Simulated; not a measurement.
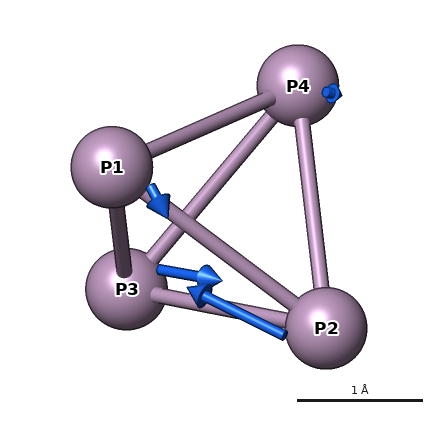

Arrows show the forces on the atoms, 3 Å of arrow for 1 eV/Å; forces under a tenth of the largest aren't drawn. Level of theory: ωB97M-V/def2-TZVPP.

> On which atom is the force largest, and how large is it?

On P2: 0.32 eV/Å.

> Along which bond is the force strongest?

P2–P3, now 2.202 Å: the forces pull its atoms together, so a first step downhill shortens it.

List the force components in the frame of the picture (x right, y up, z towards the viewer), in eV/Å.

```
atom     Fx     Fy     Fz
  P1   0.05  −0.09   0.04
  P2  −0.26   0.13  −0.13
  P3   0.17  −0.03   0.14
  P4   0.05  −0.01  −0.04
```

Time and hardware: the run behind this (4 atoms in its input) needed 17 s of wall time on 2 threads of Intel Xeon at 2.5 GHz. The host was shared, and the program was a development build.
